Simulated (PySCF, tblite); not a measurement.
# C5H5BF2O2: geometry, infrared bands and NMR shifts

Aim: predict the infrared bands and NMR shifts of C5H5BF2O2 (`C/C(=C/C(=O)C=O)B(F)F`).

Programs: tblite 0.8.0 and PySCF 2.14.0, with density-fitted response routines of our own. Each step states its level of theory. These are calculated values for one molecule in the gas phase, unless marked as measured. Atoms count from 0, in the outputs and in this text.

## (1) The starting structure

15 atoms, charge 0, multiplicity 1; geometry from: force field or distance geometry start.

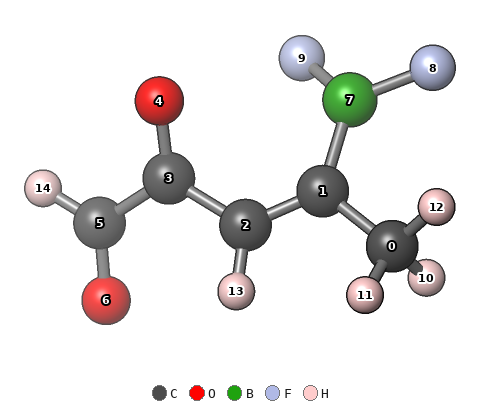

As it starts; carbon dark grey, oxygen red, boron green, fluorine light blue, hydrogen pink, atoms numbered.

## (2) Relaxing the molecule with GFN2-xTB

Job settings and geometry (Å):

```
{"job": {"kind": "relax", "xc": "GFN2-xTB", "basis": "xTB"}, "charge": 0, "multiplicity": 1}
C      2.184400    -0.412000     0.537400
C      0.797300     0.209100     0.485900
C     -0.246600    -0.591800     0.228500
C     -1.678800    -0.168100     0.245600
O     -2.068800     0.729100     1.045100
C     -2.680000    -0.872600    -0.572000
O     -2.333500    -1.785800    -1.366500
B      0.721800     1.786700     0.623000
F      1.894400     2.526100     1.011500
F     -0.392900     2.510400     0.042300
H      2.637300    -0.349500    -0.470000
H      2.128500    -1.478500     0.851200
H      2.818800     0.121400     1.278900
H     -0.064800    -1.632800    -0.003900
H     -3.721500    -0.583600    -0.498500
```

On the command line:

```console
OMP_NUM_THREADS=1 python probes_run.py task.json out
```

The driver reads the jobs from task.json and runs them one after another.

What it wrote:

```text
step      E/eV     max force
  0    -872.63211    4.748
  1    -873.09085    5.552
  2    -873.44739    1.127
  3    -873.50706    1.281
  4    -873.55504    0.594
  5    -873.56674    0.418
  6    -873.57216    0.176
  7    -873.57677    0.189
  8    -873.58013    0.225
  9    -873.58358    0.168
 10    -873.58620    0.110
 11    -873.58811    0.121
 12    -873.58953    0.106
 13    -873.59090    0.104
 14    -873.59250    0.123
 15    -873.59462    0.145
 16    -873.59733    0.176
 17    -873.60032    0.165
 18    -873.60308    0.124
 19    -873.60546    0.133
 20    -873.60762    0.133
 21    -873.60957    0.110
 22    -873.61130    0.107
 23    -873.61310    0.127
 24    -873.61547    0.142
 25    -873.61913    0.144
 26    -873.62460    0.216
 27    -873.63085    0.258
 28    -873.63543    0.190
 29    -873.63471    0.386
 30    -873.63936    0.142
 31    -873.64058    0.081
 32    -873.64211    0.076
 33    -873.64391    0.094
 34    -873.64532    0.117
 35    -873.64735    0.131
 36    -873.64983    0.125
 37    -873.65273    0.111
 38    -873.65543    0.268
 39    -873.65402    0.386
 40    -873.66114    0.188
 41    -873.66569    0.181
 42    -873.70113    0.387
 43    -873.71634    1.239
 44    -873.76883    1.121
 45    -873.82963    1.192
 46    -873.78376    2.347
 47    -873.93558    1.112
 48    -873.99088    0.993
 49    -874.05670    1.189
 50    -874.09707    0.680
 51    -874.11711    0.363
 52    -874.14162    0.279
 53    -874.15818    0.315
 54    -874.16696    0.266
 55    -874.17590    0.248
 56    -874.18708    0.291
 57    -874.20026    0.304
 58    -874.21373    0.369
 59    -874.22674    0.379
 60    -874.24048    0.321
 61    -874.25461    0.297
 62    -874.26517    0.242
 63    -874.27099    0.230
 64    -874.27332    0.106
 65    -874.27449    0.093
 66    -874.27537    0.086
 67    -874.27669    0.096
 68    -874.27753    0.088
 69    -874.27822    0.065
 70    -874.27872    0.068
 71    -874.27910    0.050
 72    -874.27937    0.065
 73    -874.27960    0.055
 74    -874.27987    0.052
 75    -874.28021    0.043
 76    -874.28057    0.044
 77    -874.28087    0.045
 78    -874.28112    0.048
 79    -874.28136    0.052
 80    -874.28162    0.049
 81    -874.28184    0.034
 82    -874.28198    0.030
 83    -874.28207    0.027
 84    -874.28214    0.023
 85    -874.28224    0.025
 86    -874.28233    0.023
 87    -874.28239    0.014
 88    -874.28243    0.013
 89    -874.28245    0.014
 90    -874.28249    0.019
 91    -874.28256    0.024
 92    -874.28266    0.031
 93    -874.28276    0.029
 94    -874.28282    0.019
 95    -874.28286    0.017
 96    -874.28289    0.013
 97    -874.28292    0.012
 98    -874.28295    0.009
```

The steps of the relaxation: (not every step is listed)

```csv
step,energy from step 0 (eV),largest force (eV/Å)
0,0.0000,4.7482
1,-0.4587,5.5519
2,-0.8153,1.1272
3,-0.8750,1.2813
4,-0.9229,0.5942
5,-0.9346,0.4184
6,-0.9401,0.1764
7,-0.9447,0.1890
8,-0.9480,0.2245
16,-0.9652,0.1764
24,-0.9834,0.1425
32,-1.0100,0.0756
40,-1.0290,0.1876
48,-1.3588,0.9925
56,-1.5550,0.2911
64,-1.6412,0.1061
72,-1.6473,0.0651
80,-1.6495,0.0486
88,-1.6503,0.0135
93,-1.6507,0.0289
94,-1.6507,0.0192
95,-1.6508,0.0170
96,-1.6508,0.0128
97,-1.6508,0.0117
98,-1.6508,0.0087
```

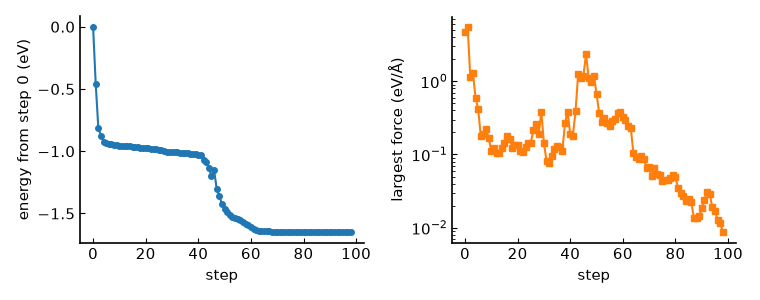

Energy and largest force along the relaxation.

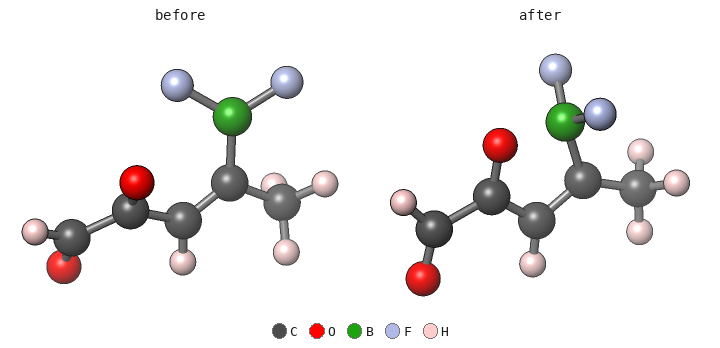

Before and after, at one scale.

Distances of close pairs at the start and the end, largest changes first:

```csv
bond,before (Å),after (Å),change (Å)
O4–B7,3.014,1.625,-1.389
B7–F9,1.450,1.357,-0.093
B7–F8,1.440,1.358,-0.082
C2–C3,1.494,1.417,-0.077
C5–O6,1.259,1.196,-0.063
C1–B7,1.585,1.647,+0.061
C0–C1,1.521,1.464,-0.057
C3–C5,1.472,1.503,+0.031
```

The end geometry stands in the next job.

## (3) Infrared spectrum with GFN2-xTB

Job settings and geometry (Å):

```
{"job": {"kind": "ir", "xc": "GFN2-xTB", "basis": "xTB"}, "charge": 0, "multiplicity": 1}
C      2.282083    -0.325575     0.421509
C      0.863335     0.024767     0.332999
C     -0.161457    -0.836628     0.062764
C     -1.385760    -0.123167     0.052572
O     -1.353158     1.114258     0.280774
C     -2.712713    -0.773840    -0.223181
O     -2.849551    -1.948926    -0.401160
B      0.199469     1.517564     0.538355
F      0.276102     2.005477     1.803137
F      0.532309     2.433998    -0.405413
H      2.829396     0.260938    -0.318953
H      2.469141    -1.386978     0.273089
H      2.663066    -0.003579     1.391860
H     -0.107833    -1.895455    -0.124755
H     -3.548842    -0.054864    -0.245095
```

What it wrote:

```text
mode    cm-1     km/mol
  1      51.5     11.14
  2      85.3      6.49
  3     124.6      9.67
  4     140.1      1.27
  5     150.9      7.37
  6     164.9      1.68
  7     217.6      9.12
  8     274.7      2.34
  9     333.1      0.94
 10     392.9     20.43
 11     486.6      5.32
 12     517.2     10.08
 13     536.1      4.01
 14     557.5      2.65
 15     589.8     39.73
 16     662.2     13.98
 17     675.1    130.25
 18     831.5      3.73
 19     922.7     12.69
 20     953.6     17.24
 21     956.6     19.42
 22     997.9     10.38
 23    1035.1    265.53
 24    1106.3    293.41
 25    1118.6      1.19
 26    1253.9     24.07
 27    1306.2      7.56
 28    1350.4    188.00
 29    1352.8      2.87
 30    1410.9     17.14
 31    1422.5    315.43
 32    1486.9    509.82
 33    1583.6     54.85
 34    1777.1    168.88
 35    2833.9     52.34
 36    2979.2      0.20
 37    3004.1      4.61
 38    3028.9     19.05
 39    3117.0      4.03
```

The strongest bands and the atoms that carry them (share of the mass-weighted mode):

```csv
cm⁻¹,km/mol,atoms
675,130.2,"C5 45 %, O4 13 %, C3 11 %"
1035,265.5,"B7 66 %, F8 13 %, F9 12 %"
1106,293.4,"B7 74 %, F9 13 %, F8 12 %"
1350,188.0,"H12 34 %, H10 34 %, C0 19 %"
1422,315.4,"H11 23 %, H12 22 %, H10 17 %, C2 15 %"
1487,509.8,"C3 29 %, C1 15 %, C2 13 %, O4 12 %"
1584,54.9,"C1 31 %, C3 30 %, C2 19 %, O4 13 %"
1777,168.9,"C5 58 %, O6 41 %"
```

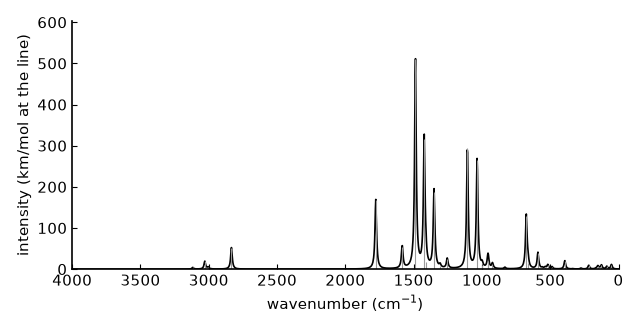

The infrared spectrum from these modes, unscaled. Lines are broadened to a width of 14 cm⁻¹ (Lorentzian).

## (4) Nuclear shieldings: PBE0/pcSseg-1

Same as in step 3 but for these lines:

```diff
@@ -1,2 +1,2 @@
-{"job": {"kind": "ir", "xc": "GFN2-xTB", "basis": "xTB"}, "charge": 0, "multiplicity": 1}
+{"job": {"kind": "nmr", "xc": "PBE0", "basis": "pcSseg-1"}, "charge": 0, "multiplicity": 1}
 C      2.282083    -0.325575     0.421509
```

Level: GIAO PBE0/pcSseg-1 NMR shielding, non-relativistic, gas phase.

What it wrote:

```text
coarse grid: 13960 points
cycle   1  E = -567.6464152302  dE =  1.745e+00  |g| = 1.122e+00  |ddm| = 3.669e+00
cycle   2  E = -567.0048218386  dE =  6.416e-01  |g| = 2.192e+00  |ddm| = 2.783e+00
cycle   3  E = -567.8715322288  dE = -8.667e-01  |g| = 2.272e-01  |ddm| = 2.103e+00
cycle   4  E = -567.8795131480  dE = -7.981e-03  |g| = 1.062e-01  |ddm| = 2.260e-01
cycle   5  E = -567.8812626303  dE = -1.749e-03  |g| = 2.170e-02  |ddm| = 9.220e-02
cycle   6  E = -567.8813575171  dE = -9.489e-05  |g| = 8.604e-03  |ddm| = 2.399e-02
cycle   7  E = -567.8813699915  dE = -1.247e-05  |g| = 3.598e-03  |ddm| = 9.515e-03
cycle   8  E = -567.8813722817  dE = -2.290e-06  |g| = 7.620e-04  |ddm| = 2.977e-03
final grid: 139736 points
cycle   9  E = -567.9676074800  dE = -3.809e-05  |g| = 1.472e-02  |ddm| = 2.795e-02
cycle  10  E = -567.9674933017  dE =  1.142e-04  |g| = 2.880e-02  |ddm| = 3.171e-02
cycle  11  E = -567.9676468888  dE = -1.536e-04  |g| = 1.867e-03  |ddm| = 2.235e-02
cycle  12  E = -567.9676475506  dE = -6.618e-07  |g| = 2.868e-04  |ddm| = 1.488e-03
cycle  13  E = -567.9676475631  dE = -1.250e-08  |g| = 1.389e-04  |ddm| = 3.193e-04
cycle  14  E = -567.9676475666  dE = -3.461e-09  |g| = 2.860e-05  |ddm| = 1.127e-04
cycle  15  E = -567.9676475667  dE = -1.492e-10  |g| = 1.120e-05  |ddm| = 3.334e-05
converged SCF energy = -567.9676475667

GIAO shielding tensors (ppm)
atom      isotropic    diamagn.    paramagn.     s11        s22        s33       span
  0 C      158.764     247.761     -88.996    133.942    167.123    175.229     41.287
  1 C      -61.922     268.609    -330.531   -217.887   -146.061    178.184    396.071
  2 C       58.318     259.607    -201.289    -32.870     64.172    143.652    176.521
  3 C       -3.108     259.576    -262.684    -95.762     -6.200     92.637    188.400
  4 O      -66.107     401.761    -467.867   -379.272   -110.417    291.370    670.642
  5 C      -11.484     244.015    -255.499   -105.238    -15.494     86.279    191.517
  6 O     -458.168     399.494    -857.662  -1231.323   -532.396    389.215   1620.538
  7 B       94.497     188.971     -94.474     90.429     90.966    102.096     11.667
  8 F      351.859     466.731    -114.872    302.663    353.720    399.195     96.533
  9 F      351.660     468.182    -116.523    303.451    354.746    396.781     93.330
 10 H       28.751      28.305       0.447     24.783     27.839     33.631      8.848
 11 H       29.005      29.714      -0.709     24.769     28.178     34.068      9.299
 12 H       28.717      27.757       0.959     24.712     27.953     33.485      8.774
 13 H       24.693      35.502     -10.808     22.738     23.223     28.119      5.381
 14 H       21.630      25.383      -3.754     20.222     20.802     23.865      3.643
```

Wall time 99 s (1 thread of Intel Xeon at 2.50GHz, shared host); peak memory 0.83 GiB.

Shifts follow as δ = σ(reference) − σ, with reference shieldings (ppm) from runs at the same level and on the same kind of geometry: ¹H TMS 31.72, ¹³C TMS 186.9, ¹⁹F CFCl3 170.9, ¹⁷O H2O 336.1, ¹¹B BF3·OEt2 100.1. The references are single molecules in the gas phase, so shifts against H2O, NH3, PH3, H3PO4 or CFCl3 are not on the usual liquid scales and can be off by tens of ppm. Atoms listed in one row are averaged.

```csv
atoms,environment,σ (ppm),δ (ppm),δ scaled to CDCl3
C1,β carbon of a C=C–C=O unit,-61.9,248.8,241.0
C5,aldehyde carbonyl carbon,-11.5,198.4,191.7
C3,ketone carbonyl carbon,-3.1,190.0,183.6
C2,α carbon of a C=C–C=O unit,58.3,128.6,123.6
C0,allylic methyl carbon,158.8,28.2,25.6
H14,hydrogen on an aldehyde carbonyl carbon,21.63,10.09,9.62
H13,hydrogen on an α carbon of a C=C–C=O unit,24.69,7.02,6.73
"H10, H11, H12",hydrogen on an allylic methyl carbon,28.82,2.89,2.83
O6,aldehyde oxygen,-458.2,794.2,–
O4,,-66.1,402.2,–
B7,,94.5,5.6,–
"F8, F9",fluorine bonded to B,351.8,-180.8,–
```

The scaled column applies a straight-line fit of computed shieldings to shifts measured in CDCl3, and one for carbons that bear F (root-mean-square error 0.16 ppm for H, 1.9 ppm for C).

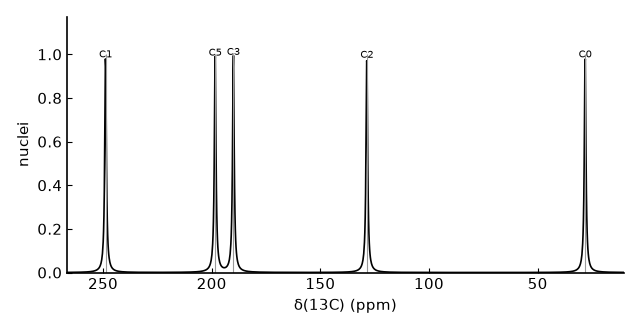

¹³C lines at the computed shifts, without couplings. Lines are broadened to a width of 0.88 ppm (Lorentzian).

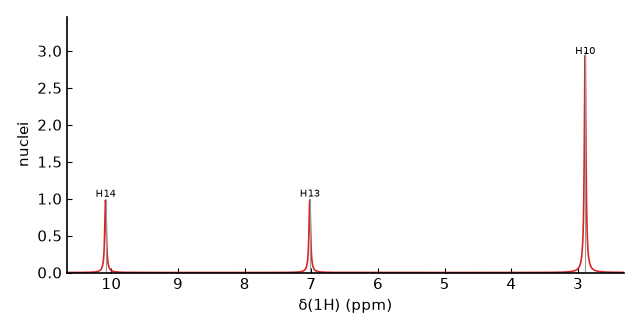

¹H lines at the computed shifts, without couplings. Lines are broadened to a width of 0.03 ppm (Lorentzian).

Charges from the same density, by scheme (e):

```csv
atoms,Mulliken,IAO,Hirshfeld,ESP fit
C0,-0.16,-0.43,-0.10,-0.53
C1,-0.39,0.02,0.02,0.14
C2,-0.11,-0.24,-0.08,-0.34
C3,0.21,0.32,0.17,0.32
O4,-0.41,-0.30,-0.11,-0.37
C5,0.32,0.24,0.15,0.47
O6,-0.29,-0.32,-0.17,-0.40
B7,0.84,0.64,0.19,0.67
"F8, F9",-0.34,-0.37,-0.20,-0.35
```

IAO charges:

C0 -0.43; C1 0.02; C2 -0.24; C3 0.32; O4 -0.30; C5 0.24; O6 -0.32; B7 0.64; F8 -0.37; F9 -0.37; H10 0.18; H11 0.15; H12 0.18; H13 0.17; H14 0.13

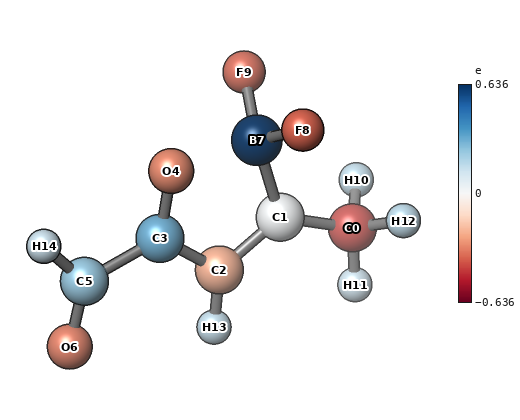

IAO charges, as colours on the atoms.

Mayer bond orders: C0–C1 1.14, C1–C2 1.55, C2–C3 1.18, C3–O4 1.45, C3–C5 0.93, C5–O6 2.06, C1–B7 0.70, B7–F8 1.04, B7–F9 1.04.

## (5) Summary of results

| quantity | value |
| --- | --- |
| strongest single infrared mode (GFN2-xTB) | 1487 cm⁻¹, 510 km/mol |
| zero-point energy (GFN2-xTB) | 59.7 kcal/mol |
| ¹³C shifts against TMS (PBE0/pcSseg-1) | 248.8, 198.4, 190.0, 128.6, 28.2 ppm |
| ¹H shifts against TMS (PBE0/pcSseg-1, means over atoms taken as alike) | 10.09, 7.02, 2.89 ppm |
| ¹⁷O shifts against H2O (PBE0/pcSseg-1) | 794.2, 402.2 ppm |
| ¹¹B shifts against BF3·OEt2 (PBE0/pcSseg-1) | 5.6 ppm |
| ¹⁹F shifts against CFCl3 (PBE0/pcSseg-1, means over atoms taken as alike) | -180.8 ppm |

In words: Over 98 steps the energy fell by 1.651 eV; of the close pairs, O4–B7 changed most, 3.014 to 1.625 Å. All 39 modes are real, so the xTB geometry is a minimum. The strongest single mode, at 1487 cm⁻¹, has its largest shares on C3, C1, C2 and O4 (the list is cut at 4 atoms). Unscaled tight-binding wavenumbers are off by several per cent, some by more. Its intensities can rank the bands wrongly. H14 (hydrogen on an aldehyde carbonyl carbon) lies farthest downfield among hydrogen, at 10.09 ppm; the C=O anisotropy and electron withdrawal place aldehyde protons far downfield. At PBE0/pcSseg-1: The widest tensor belongs to O6: span 1621 ppm, with a paramagnetic part of -858 ppm.
